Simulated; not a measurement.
**B on Fe(100): change of the work function**

Aim: the work function of Fe(100) at several coverages of B (hollow site), and the dipole that each adsorbate carries.

Main program and level: unnamed code; plane-wave DFT, PBEsol, built-in PAW, in the first sound run; inputs show where later runs differ.

## Step 1: Starting point

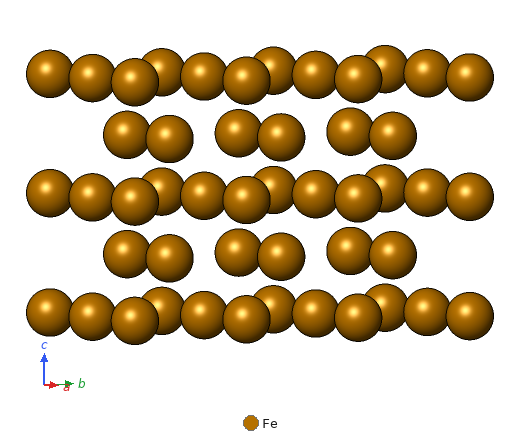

Start, viewed from the side, with the c axis up; iron orange. 2×3×1 cells are drawn. Some periodic images of atoms are drawn too.

The cell holds 5 atoms: 5 Fe. Cell: a = 2.870 Å, b = 2.870 Å, c = 23.740 Å, α = 90.0°, β = 90.0°, γ = 90.0°. Vacuum lies along c.

## Step 2: The clean slab

The bare slab comes first, as the zero from which every change is counted. The two lowest layers are held at bulk places and the upper ones relax. The dipole correction removes the false field that a one-sided slab makes across the periodic vacuum, so each face gets a flat vacuum level of its own.

input.yaml reads:

```yaml
crystal:
  lattice:
    - [2.87, 0.0, 0.0]
    - [0.0, 2.87, 0.0]
    - [0.0, 0.0, 23.74]
  atoms:
    - { symbol: Fe, position: [0.0, 0.0, 0.3791069924], spin: 2.5 }
    - { symbol: Fe, position: [0.5, 0.5, 0.4395534962], spin: 2.5 }
    - { symbol: Fe, position: [0.0, 0.0, 0.5], spin: 2.5 }
    - { symbol: Fe, position: [0.5, 0.5, 0.5604465038], spin: 2.5 }
    - { symbol: Fe, position: [0.0, 0.0, 0.6208930076], spin: 2.5 }
magnetization:
  spin_polarized: true
kpoints:
  mp_grid: { grid: [10, 10, 1] }
hamiltonian:
  xc: pbesol
scf:
  occupations: { method: fermi_dirac, width: 0.1 }
  convergence: { dr2_threshold: 1.0e-08 }
efield:
  axis: 3
  dipole_correction: true
  ramp_position: 0.97
  ramp_width: 0.06
relax:
  f_tol: 0.02
  max_steps: 60
  constraints: [{ sites: [0, 1] }]
output:
  write_potential: true
  write_density: true
  volumetric_format: npy
```

Started as:

```console
> dft run input.yaml --threads 4 --pin off --max-ram 12288MiB --backend cpu --events-out ev --progress --plain --runs-dir out
```

Numbers of over 12 decimals in the logs are rounded to 6 here.

What it wrote:

```text
Engine: dft, aarch64-unknown-linux-gnu
Pseudopotentials: kind: paw
Pseudopotential: Fe, paw, valence charge 16, recommended cutoff 420 eV (normal), Fe.paw
Functional definition: PBEsol
  exchange = pbesol_x
  correlation = pbesol_c
Crystal: 5 atoms, lattice volume = 195.544 Å³
Basis set: ecut = 420 eV, 3827 PW (Γ), exchange–correlation on 40×40×320 points (8 copies of the dense FFT grid, shifted against one another)
Bands: 56, of which v1, the nominal top of the filled ones, is band 40 counted from 1 (39 counted from 0)
Symmetry: 8 space group operations
k-points: 21 of 100
Non-local potential: Fe, projectors of the file, l = 0: 3, l = 1: 2, l = 2: 3, l = 3: 1
PAW form: soft (Blöchl's): semilocal exchange-correlation on the pseudo side does not see the compensation charge
PAW frozen core: Fe, regenerated for the run's functional, and the local potential with it (the file was generated under x = pbe(κ = 0.804, μ = 0.219515), c = pbe(β = 0.066725))
PAW one-centre angular grid: Fe, 590 points (default); XC on 64 Gauss nodes
Initial density: superposition of atomic densities (neutral atoms: chi_scale 0, normalization atom)
Starting moments: Σ|m| = 12.5 μB on 5 of 5 sites
Initial wavefunctions: pseudopotential atomic-orbital guess
Functional: x = pbesol(κ = 0.804, μ = 0.123457), c = pbesol(β = 0.046)
SCF iter   1: F=—  HF=-22240.816038 eV  |F-HF|=—  |Δ(HF+E_count)|=         —  Δρ=4.57e-2 (↑1.90e-2 ↓4.57e-2)  dr2=1.43e1  dr2_m=1.04e0  M=12.560 μB ∫|m|=12.676 μB  β_m=1.00  ethr=3.10e-3  p=0.000 e·Å  D=1.02e-13 V/Å  ΔV_dip=-0.00 eV  dr2_dipole=3.63e-8  V_vac-E_F(+/−)=7.40/7.40 eV  ⟨swp⟩=10.8  Hψ=12325  notcnv=0  defer=22
Mixer restart at iter 1: flushing history
efield: sawtooth ramp at fractional position 0.9700 (set: `efield.ramp_position`, or a place that a band, a saddle search or an elastic batch's reference lends), width 0.0600; the density the first Hamiltonian is built on has a dipole p = 0.000 e·Å; the dipole correction subtracts the counter field D = 1.02e-13 V/Å, which shifts the + side's vacuum level by -0.00 eV against the − side's; the planar-averaged density in the ramp window peaks in size at 5.2e-7 e/Å³
preconditioner: auto → LDOS  [metal: Δε(μ)=0.013 eV  Ē_g=6.391 eV  σ=0.100 eV  W_gap=0.03  n_scr=44 (ndim 8)  ℏωp=16.8 eV  f_vac=0.612  D(μ)=7.13/eV (n_scr^D=62)]
spin=Collinear: LDOS preconditioning applied to the charge; magnetization (m = ρ↑ − ρ↓) channel mixes plain (no charge-response kernel on spin).
SCF iter   2: F=—  HF=-22238.453541 eV  |F-HF|=—  |Δ(HF+E_count)|=    2.36e0  Δρ=1.39e-2 (↑1.39e-2 ↓1.16e-2)  dr2=2.46e0  dr2_m=1.58e-1  M=12.877 μB ∫|m|=13.190 μB  β_m=0.35  ethr=3.10e-3  p=0.000 e·Å  D=9.47e-6 V/Å  ΔV_dip=-0.00 eV  dr2_dipole=1.90e-8  V_vac-E_F(+/−)=5.83/5.83 eV  ⟨swp⟩=3.3  Hψ=4745  notcnv=0  defer=114
density mixer auto → msr1: a metal under ldos (density of states about μ 2.85 of a free-electron gas's, 44 screened modes)
SCF iter   3: F=—  HF=-22239.779242 eV  |F-HF|=—  |Δ(HF+E_count)|=    1.33e0  Δρ=7.29e-3 (↑7.29e-3 ↓5.17e-3)  dr2=2.57e-1  dr2_m=3.76e-2  M=12.944 μB ∫|m|=13.342 μB  β_m=0.46  ethr=3.08e-3  p=-0.000 e·Å  D=-1.15e-7 V/Å  ΔV_dip=0.00 eV  dr2_dipole=2.57e-9  V_vac-E_F(+/−)=4.74/4.74 eV  ⟨swp⟩=2.6  Hψ=3220  notcnv=0  defer=101
SCF iter   4: F=—  HF=-22240.834300 eV  |F-HF|=—  |Δ(HF+E_count)|=         —  Δρ=7.19e-3 (↑7.19e-3 ↓6.46e-3)  dr2=3.36e-2  dr2_m=7.41e-2  M=13.322 μB ∫|m|=13.778 μB  β_m=0.46  ethr=3.21e-4  p=-0.000 e·Å  D=-6.31e-6 V/Å  ΔV_dip=0.00 eV  dr2_dipole=4.08e-9  V_vac-E_F(+/−)=4.06/4.06 eV  ⟨swp⟩=3.5  Hψ=4300  notcnv=0  defer=102
SCF iter   5: F=—  HF=-22241.007927 eV  |F-HF|=—  |Δ(HF+E_count)|=   1.74e-1  Δρ=3.50e-3 (↑3.50e-3 ↓2.85e-3)  dr2=1.31e-2  dr2_m=1.58e-2  M=13.308 μB ∫|m|=13.782 μB  β_m=0.64  ethr=4.20e-5  p=-0.000 e·Å  D=-4.93e-6 V/Å  ΔV_dip=0.00 eV  dr2_dipole=7.93e-10  V_vac-E_F(+/−)=3.88/3.88 eV  ⟨swp⟩=2.8  Hψ=5065  notcnv=0  defer=109
SCF iter   6: F=—  HF=-22241.040308 eV  |F-HF|=—  |Δ(HF+E_count)|=   3.24e-2  Δρ=1.90e-3 (↑1.90e-3 ↓1.45e-3)  dr2=5.33e-3  dr2_m=3.79e-3  M=13.351 μB ∫|m|=13.828 μB  β_m=0.71  ethr=1.64e-5  p=-0.000 e·Å  D=-2.80e-6 V/Å  ΔV_dip=0.00 eV  dr2_dipole=3.56e-10  V_vac-E_F(+/−)=3.92/3.92 eV  ⟨swp⟩=2.3  Hψ=4101  notcnv=0  defer=111
SCF iter   7: F=—  HF=-22241.041175 eV  |F-HF|=—  |Δ(HF+E_count)|=   8.67e-4  Δρ=5.43e-4 (↑5.43e-4 ↓3.70e-4)  dr2=4.61e-4  dr2_m=2.28e-4  M=13.339 μB ∫|m|=13.819 μB  β_m=0.75  ethr=6.66e-6  p=-0.000 e·Å  D=-1.07e-6 V/Å  ΔV_dip=0.00 eV  dr2_dipole=1.26e-11  V_vac-E_F(+/−)=3.91/3.91 eV  ⟨swp⟩=2.0  Hψ=3891  notcnv=0  defer=111
SCF iter   8: F=—  HF=-22241.041465 eV  |F-HF|=—  |Δ(HF+E_count)|=   2.90e-4  Δρ=2.62e-4 (↑2.62e-4 ↓2.15e-4)  dr2=2.01e-4  dr2_m=4.00e-5  M=13.341 μB ∫|m|=13.823 μB  β_m=0.73  ethr=5.77e-7  p=-0.000 e·Å  D=-5.95e-7 V/Å  ΔV_dip=0.00 eV  dr2_dipole=4.31e-12  V_vac-E_F(+/−)=3.91/3.91 eV  ⟨swp⟩=3.7  Hψ=5136  notcnv=0  defer=111
SCF iter   9: F=—  HF=-22241.041477 eV  |F-HF|=—  |Δ(HF+E_count)|=   1.25e-5  Δρ=9.49e-5 (↑9.11e-5 ↓9.49e-5)  dr2=2.96e-5  dr2_m=8.27e-6  M=13.343 μB ∫|m|=13.826 μB  β_m=0.82  ethr=2.51e-7  p=-0.000 e·Å  D=-1.59e-7 V/Å  ΔV_dip=0.00 eV  dr2_dipole=8.52e-12  V_vac-E_F(+/−)=3.91/3.91 eV  ⟨swp⟩=2.0  Hψ=3881  notcnv=0  defer=111
SCF iter  10: F=—  HF=-22241.041485 eV  |F-HF|=—  |Δ(HF+E_count)|=   7.56e-6  Δρ=4.98e-5 (↑4.98e-5 ↓1.71e-5)  dr2=7.40e-6  dr2_m=7.78e-7  M=13.344 μB ∫|m|=13.826 μB  β_m=0.76  ethr=3.71e-8  p=-0.000 e·Å  D=-5.61e-8 V/Å  ΔV_dip=0.00 eV  dr2_dipole=3.75e-11  V_vac-E_F(+/−)=3.92/3.92 eV  ⟨swp⟩=2.1  Hψ=3874  notcnv=0  defer=111
SCF iter  11: F=—  HF=-22241.041484 eV  |F-HF|=—  |Δ(HF+E_count)|=   9.14e-7  Δρ=3.41e-5 (↑3.41e-5 ↓1.61e-5)  dr2=2.57e-6  dr2_m=4.58e-7  M=13.344 μB ∫|m|=13.826 μB  β_m=0.70  ethr=9.25e-9  p=0.000 e·Å  D=6.18e-8 V/Å  ΔV_dip=-0.00 eV  dr2_dipole=8.41e-12  V_vac-E_F(+/−)=3.92/3.92 eV  ⟨swp⟩=2.6  Hψ=3980  notcnv=0  defer=111
SCF iter  12: F=—  HF=-22241.041483 eV  |F-HF|=—  |Δ(HF+E_count)|=   3.38e-7  Δρ=5.14e-6 (↑3.29e-6 ↓5.14e-6)  dr2=5.30e-8  dr2_m=2.05e-8  M=13.344 μB ∫|m|=13.827 μB  β_m=0.85  ethr=3.21e-9  p=0.000 e·Å  D=1.22e-8 V/Å  ΔV_dip=-0.00 eV  dr2_dipole=4.24e-13  V_vac-E_F(+/−)=3.92/3.92 eV  ⟨swp⟩=2.2  Hψ=3521  notcnv=0  defer=111
SCF iter  13: F=—  HF=-22241.041484 eV  |F-HF|=—  |Δ(HF+E_count)|=   9.38e-8  Δρ=1.28e-6 (↑1.28e-6 ↓1.18e-6)  dr2=1.36e-8  dr2_m=6.23e-10  M=13.344 μB ∫|m|=13.826 μB  β_m=0.85  ethr=6.62e-11  p=0.000 e·Å  D=5.12e-8 V/Å  ΔV_dip=-0.00 eV  dr2_dipole=7.07e-14  V_vac-E_F(+/−)=3.92/3.92 eV  ⟨swp⟩=3.0  Hψ=4247  notcnv=0  defer=111
[...]
spin=Collinear: LDOS preconditioning applied to the charge; magnetization (m = ρ↑ − ρ↓) channel mixes plain (no charge-response kernel on spin).
SCF iter   2: F=—  HF=-22241.146435 eV  |F-HF|=—  |Δ(HF+E_count)|=   2.43e-4  Δρ=2.63e-4 (↑2.63e-4 ↓2.58e-4)  dr2=1.25e-3  dr2_m=1.24e-5  M=12.938 μB ∫|m|=13.356 μB  β_m=0.32  ethr=4.01e-6  p=-0.004 e·Å  D=-3.49e-3 V/Å  ΔV_dip=0.08 eV  dr2_dipole=3.77e-4  V_vac-E_F(+/−)=4.01/3.93 eV  ⟨swp⟩=2.0  Hψ=3570  notcnv=0  defer=106
density mixer auto → msr1: a metal under ldos (density of states about μ 2.58 of a free-electron gas's, 44 screened modes)
SCF iter   3: F=—  HF=-22241.146414 eV  |F-HF|=—  |Δ(HF+E_count)|=   2.03e-5  Δρ=2.49e-4 (↑2.49e-4 ↓1.13e-4)  dr2=3.54e-4  dr2_m=3.19e-5  M=12.939 μB ∫|m|=13.358 μB  β_m=0.60  ethr=1.56e-6  p=-0.004 e·Å  D=-3.56e-3 V/Å  ΔV_dip=0.08 eV  dr2_dipole=8.63e-5  V_vac-E_F(+/−)=4.01/3.93 eV  ⟨swp⟩=1.1  Hψ=2358  notcnv=0  defer=106
SCF iter   4: F=—  HF=-22241.146507 eV  |F-HF|=—  |Δ(HF+E_count)|=   9.21e-5  Δρ=6.71e-5 (↑6.55e-5 ↓6.71e-5)  dr2=5.89e-5  dr2_m=2.68e-6  M=12.939 μB ∫|m|=13.358 μB  β_m=0.59  ethr=4.43e-7  p=-0.004 e·Å  D=-3.26e-3 V/Å  ΔV_dip=0.08 eV  dr2_dipole=3.02e-6  V_vac-E_F(+/−)=4.00/3.92 eV  ⟨swp⟩=2.0  Hψ=2954  notcnv=0  defer=106
SCF iter   5: F=—  HF=-22241.146523 eV  |F-HF|=—  |Δ(HF+E_count)|=   1.69e-5  Δρ=7.49e-5 (↑7.49e-5 ↓2.36e-5)  dr2=8.96e-6  dr2_m=3.43e-6  M=12.940 μB ∫|m|=13.359 μB  β_m=0.61  ethr=7.36e-8  p=-0.003 e·Å  D=-3.15e-3 V/Å  ΔV_dip=0.07 eV  dr2_dipole=5.14e-7  V_vac-E_F(+/−)=4.00/3.92 eV  ⟨swp⟩=2.5  Hψ=4049  notcnv=0  defer=106
SCF iter   6: F=—  HF=-22241.146527 eV  |F-HF|=—  |Δ(HF+E_count)|=   3.41e-6  Δρ=1.39e-5 (↑6.66e-6 ↓1.39e-5)  dr2=8.03e-7  dr2_m=1.35e-7  M=12.939 μB ∫|m|=13.359 μB  β_m=0.67  ethr=1.12e-8  p=-0.003 e·Å  D=-3.05e-3 V/Å  ΔV_dip=0.07 eV  dr2_dipole=3.58e-8  V_vac-E_F(+/−)=3.99/3.92 eV  ⟨swp⟩=2.2  Hψ=3254  notcnv=0  defer=106
SCF iter   7: F=—  HF=-22241.146529 eV  |F-HF|=—  |Δ(HF+E_count)|=   1.64e-6  Δρ=1.64e-5 (↑1.64e-5 ↓4.21e-6)  dr2=8.02e-7  dr2_m=1.53e-7  M=12.939 μB ∫|m|=13.359 μB  β_m=0.67  ethr=1.00e-9  p=-0.003 e·Å  D=-3.00e-3 V/Å  ΔV_dip=0.07 eV  dr2_dipole=8.03e-8  V_vac-E_F(+/−)=3.99/3.92 eV  ⟨swp⟩=2.8  Hψ=4315  notcnv=0  defer=106
SCF iter   8: F=—  HF=-22241.146529 eV  |F-HF|=—  |Δ(HF+E_count)|=   3.15e-7  Δρ=8.94e-6 (↑8.94e-6 ↓3.08e-6)  dr2=2.48e-7  dr2_m=4.91e-8  M=12.939 μB ∫|m|=13.359 μB  β_m=0.65  ethr=1.00e-9  p=-0.003 e·Å  D=-2.99e-3 V/Å  ΔV_dip=0.07 eV  dr2_dipole=1.35e-8  V_vac-E_F(+/−)=3.99/3.92 eV  ⟨swp⟩=2.1  Hψ=3074  notcnv=0  defer=106
SCF iter   9: F=—  HF=-22241.146529 eV  |F-HF|=—  |Δ(HF+E_count)|=   2.90e-8  Δρ=4.50e-6 (↑4.50e-6 ↓1.65e-6)  dr2=6.08e-8  dr2_m=1.01e-8  M=12.939 μB ∫|m|=13.359 μB  β_m=0.59  ethr=3.10e-10  p=-0.003 e·Å  D=-2.97e-3 V/Å  ΔV_dip=0.07 eV  dr2_dipole=5.46e-9  V_vac-E_F(+/−)=3.99/3.92 eV  ⟨swp⟩=2.2  Hψ=3160  notcnv=0  defer=106
SCF iter  10: F=—  HF=-22241.146529 eV  |F-HF|=—  |Δ(HF+E_count)|=   8.97e-9  Δρ=1.25e-6 (↑1.25e-6 ↓8.37e-7)  dr2=7.72e-9  dr2_m=1.28e-9  M=12.939 μB ∫|m|=13.359 μB  β_m=0.58  ethr=7.60e-11  p=-0.003 e·Å  D=-2.97e-3 V/Å  ΔV_dip=0.07 eV  dr2_dipole=1.66e-9  V_vac-E_F(+/−)=3.99/3.92 eV  ⟨swp⟩=2.7  Hψ=4065  notcnv=0  defer=106
SCF iter  11: F=—  HF=-22241.146529 eV  |F-HF|=—  |Δ(HF+E_count)|=   1.02e-8  Δρ=7.28e-7 (↑7.28e-7 ↓2.91e-7)  dr2=9.94e-10  dr2_m=4.17e-10  M=12.939 μB ∫|m|=13.359 μB  β_m=0.61  ethr=9.65e-12  p=-0.003 e·Å  D=-2.97e-3 V/Å  ΔV_dip=0.07 eV  dr2_dipole=2.11e-10  V_vac-E_F(+/−)=3.99/3.92 eV  ⟨swp⟩=3.0  Hψ=4112  notcnv=0  defer=106
SCF iter  12: F=-22241.146529 eV  HF=-22241.146529 eV  |F-HF|=7.64e-9  |Δ(HF+E_count)|=   1.20e-9  Δρ=9.43e-7 (↑1.58e-7 ↓9.43e-7)  dr2=6.63e-9  dr2_m=4.39e-10  M=12.939 μB ∫|m|=13.359 μB  ethr=1.24e-12  p=-0.003 e·Å  D=-2.97e-3 V/Å  ΔV_dip=0.07 eV  dr2_dipole=1.76e-9  V_vac-E_F(+/−)=3.99/3.92 eV  ⟨swp⟩=5.8  Hψ=13137  notcnv=0
SCF 4 converged in 12 iterations: F = -22241.146529 eV  dr2 = 6.63e-9
relax step   4: F+E_penalty+E_count = -22241.14652886 eV  Δ(F+E_penalty+E_count) = -6.143e-4 eV  max|allowed force component| = 4.093e-3 eV/Å  Δτ_max = 0.0183 Å  (12 SCF iters, accepted)
NSCF: frozen V_eff on 21 k-points
the band table was solved once a step of the walk had ended and its energy, with any forces and stress, was formed, with the checks that follow a solve (12862 applications of the Hamiltonian). They found nothing against the state; the energy, forces and stress were not computed again (output.eigenvalues in the input reference)
WARN: The output density's exchange-correlation potential varies sharply where the density is thin. Do not read a vacuum level from v_tot or v_xc, or from such a field of the output density. On a cell that repeats whose density bears no net charge and no dipole along the vacuum's axis use v_es (v_loc + v_h of the components); under efield.dipole_correction with no amplitude use v_es + v_field, which holds any externa [...]
SCF converged after 12 iterations
Magnetization: 12.9392 μB (46.4696 up, 33.5304 down)
Absolute magnetization: 13.3589 μB (∫|ρ↑−ρ↓|, with the PAW one-centre terms)
Spin contamination: 0.1856 ħ² per cell (⟨S²⟩ above its minimum at these occupations)
Per-site moments (μB) at R_I (Å): [(2.966636, 1.025266), (2.295783, 1.005737), (2.378024, 1.005737), (2.184021, 0.991297), (2.863644, 0.991297)]
Free energy (F): -22241.146529 eV
Harris-Foulkes:  -22241.146529 eV  (|F-HF|=7.64e-9)
Internal energy: -22240.951949 eV  (E = F + TS)
E sigma→0 (E₀):  -22241.049239 eV
Entropy (-TS):   -0.194580 eV (-38.916 meV/atom)
Fermi energy:    2.702446 eV
Dipole field:    D = -0.002913 V/Å  (p = -0.003148 e·Å, saw-weighted, corrected)
Work function:   Φ+ = 3.9882 eV   Φ− = 3.9190 eV
Levels:          The Fermi level and band energies are counted from a zero that moves with the ramp; work functions are not
--- Per-component energies (eV) ---
  E_band       = -2324.789210
  E_kinetic    = 1744.206891
  E_local      = -152589.701944  (includes V_loc(G=0)·N_el)
  E_nonlocal   = 1113.232023
  E_hartree    = 74828.466548
  E_xc         = -578.942369
  E_vxc        = -748.263485  (∫ρ·V_xc dr)
  E_paw        = -6683.240420  (= ΣΔE_a)
  E_vpaw       = -1501.173444  (= ΣTr[D̂ρ^β])
  E_aug_tail   = 0.004188  (compensation charges beyond the density's cutoff)
  E_efield     = 0.000005  (sawtooth field / dipole correction)
  E_vefield    = -0.022426  (∫n·V_field dr)
  E_ewald      = 59924.127120
  E_core_change = 0.896008  (= ΣΔE_core)
  E_smearing   = -0.194580  (= −TS)
  E_closure    = 0.000000  (closes the sum)
  Σ components = -22241.146529   (vs F -22241.146529, Δ=0.00e0)
--- Forces (eV/Å), atoms counted from 1 ---
  atom   1  Fe     0.00000000     0.00000000     0.77885424
  atom   2  Fe     0.00000000     0.00000000    -0.77690119
  atom   3  Fe     0.00000000     0.00000000    -0.00409328
  atom   4  Fe     0.00000000     0.00000000     0.00272876
  atom   5  Fe    -0.00000000     0.00000000    -0.00063087
  max |Σ_I F_I| component: 4.23e-5 eV/Å
--- Band table (eV; the first three rows and the last of 42) ---
  k-point 0 ↑: bands = [... 36 lower, 0.6114, 0.6983, 0.8457, 1.1192, 1.2821, 1.2821, 1.4288, 1.8258, ... 12 higher]
  k-point 1 ↑: bands = [... 36 lower, 0.7955, 0.8199, 0.8477, 1.0400, 1.2766, 1.4523, 1.5768, 1.8006, ... 12 higher]
  k-point 2 ↑: bands = [... 36 lower, 0.9141, 0.9793, 1.0502, 1.2727, 1.3726, 1.4622, 1.7698, 1.8043, ... 12 higher]
  k-point 20 ↓: bands = [... 36 lower, 4.0179, 4.1374, 4.4268, 4.4342, 4.4768, 4.5121, 4.5214, 4.5231, ... 12 higher]
--- Relaxed structure (4 steps of the walk, 4 accepted, 0 SCFs on fresh bases) ---
  F+E_penalty+E_count = -22241.14652886 eV   max|allowed force component| = 4.093e-3 eV/Å
  atoms:
    - { symbol: Fe, position: [0.0, 0.0, 0.3791069924] }
    - { symbol: Fe, position: [0.5, 0.5, 0.4395534962] }
    - { symbol: Fe, position: [0, 0.0, 0.496476] }
    - { symbol: Fe, position: [0.5, 0.5, 0.555185] }
    - { symbol: Fe, position: [0, 0.0, 0.609402] }
```

It took 58 s on 4 threads of Arm Neoverse V2, shared host; peak memory 0.73 GiB.

Step by step:

```csv
step,energy less that of the first step (eV),largest force component (eV/Å)
1,0.0000,0.8578
2,-0.0810,0.4581
3,-0.1044,0.0687
4,-0.1050,0.0041
```

The run keeps the 8 symmetry operations that it works with, so distortions that break them were not tested.

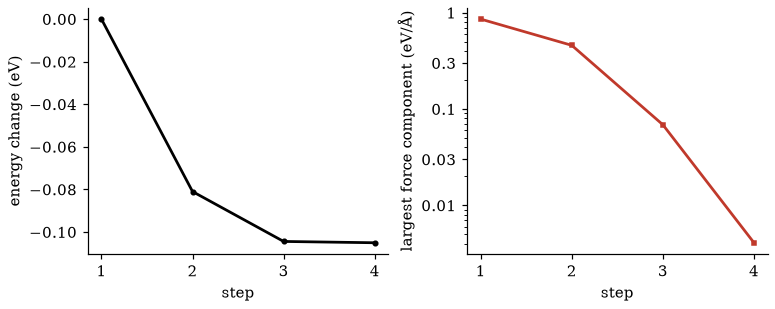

Energy and largest force along the relaxation.

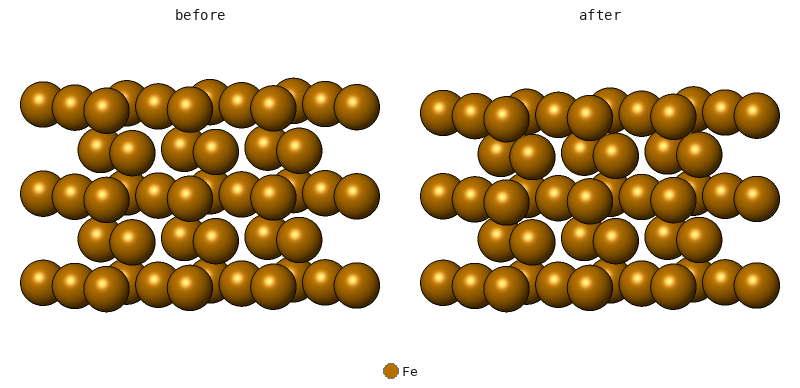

The structure before and after the relaxation, drawn at the same scale.

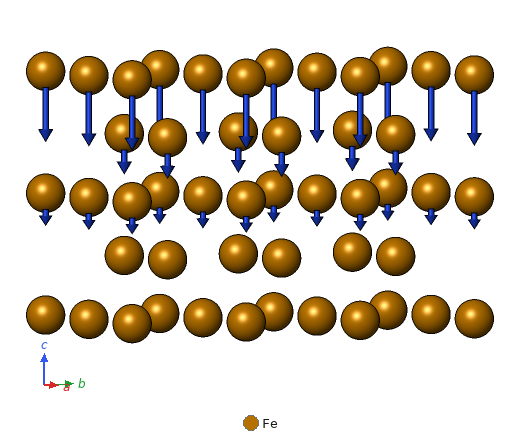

Displacements in the relaxation, exaggerated; the longest in the cell stands for 0.27 Å. 2×3×1 cells are drawn. Some periodic images of atoms are drawn too.

The atoms that moved most (Å):

```csv
atom,dx,dy,dz,length
Fe5,0.000,0.000,-0.273,0.273
Fe4,0.000,0.000,-0.125,0.125
Fe3,0.000,0.000,-0.084,0.084
```

The relaxed structure:

```xyz
5
Lattice="2.8700 0.0000 0.0000 0.0000 2.8700 0.0000 0.0000 0.0000 23.7400" Properties=species:S:1:pos:R:3
Fe    0.0000    0.0000    9.0000
Fe    1.4350    1.4350   10.4350
Fe    0.0000    0.0000   11.7863
Fe    1.4350    1.4350   13.1801
Fe    0.0000    0.0000   14.4672
```

This step gave:

- energy at zero smearing: -22241.0492 eV
- total moment: 12.94 μB
- site moments: 2.967, 2.296, 2.378, 2.184, 2.864 μB
- work function, upper face: 3.988 eV
- work function, lower face: 3.919 eV
- dipole along the normal: -0.003148 e·Å
- step between the vacuum levels: 0.06918 eV

Running mean over 1.435 Å of the planar mean; the ramp of the sawtooth is left out. Electron's electrostatic potential energy less the Fermi level against z:

```csv
z (Å),electron's electrostatic potential energy less the Fermi level (eV)
3,3.92
4,3.92
5,3.92
6,3.88
7,3.51
8,-0.783
9,-8.96
10,-9.58
11,-10.3
12,-9.90
13,-10.1
14,-10.9
15,-5.45
16,2.74
17,3.88
18,3.98
19,3.99
20,3.99
```

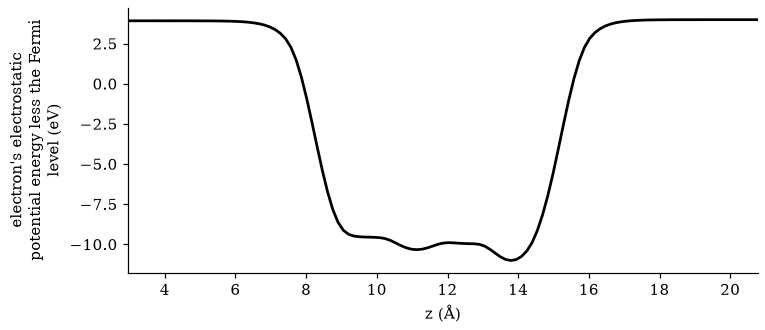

Electron's electrostatic potential energy less the Fermi level, plotted against z.

(Continued in part 2 of 7.)

[Logs are printed without paths, hosts, clocks, repeated set-up lines and the standing remarks that a program may print on its own settings, such as how far it seeks lower states.]

[Hosts, paths, dates, database ids (printed as entryN), source tags and the programs' standing remarks are cut or masked in the printed files.]

[Maps of the electrostatic potential energy from the program leave out the sawtooth potential of an applied field or a dipole correction, so their vacuum need not be flat; planar profiles and work functions include it.]
